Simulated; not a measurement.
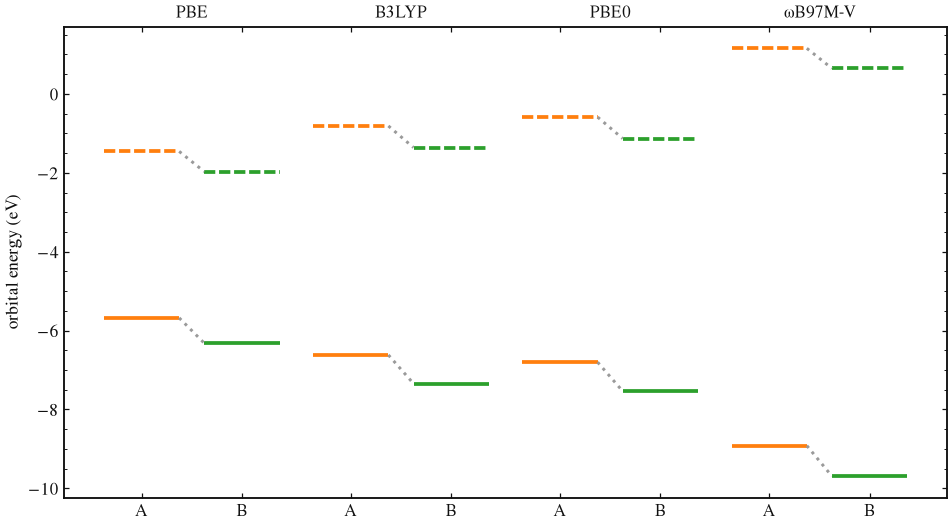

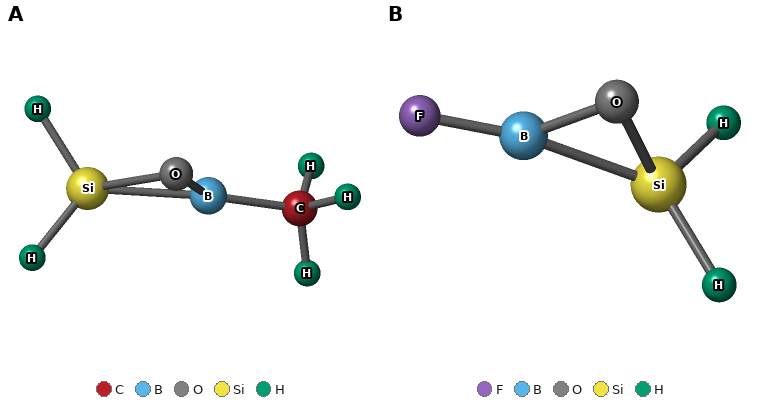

One change: A, CH₅BOSi (SMILES CB1O[SiH2]1), becomes B, BSiH₂OF (SMILES FB1O[SiH2]1). CH₃ on B is replaced by F. HOMO (solid) and LUMO (dashed) computed in def2-TZVPP at PBE0-D4/def2-TZVP geometries, both minima by their frequencies, gas phase. Empty levels above zero depend strongly on the basis.

What does the change do to HOMO and LUMO?

PBE: the HOMO falls by 0.64 eV, the LUMO falls by 0.51 eV, and the separation goes from 4.22 to 4.35 eV. B3LYP: the HOMO falls by 0.73 eV, the LUMO falls by 0.55 eV, and the separation goes from 5.81 to 5.99 eV. PBE0: the HOMO falls by 0.74 eV, the LUMO falls by 0.54 eV, and the separation goes from 6.21 to 6.41 eV. ωB97M-V: the HOMO falls by 0.77 eV, the LUMO falls by 0.51 eV, and the separation goes from 10.07 to 10.34 eV.

Do the functionals agree on the effect?

They agree on the direction for both levels; the HOMO shift lies between −0.77 and −0.64 eV and the LUMO shift between −0.55 and −0.51 eV, while the separations themselves differ by up to 6.0 eV between functionals.
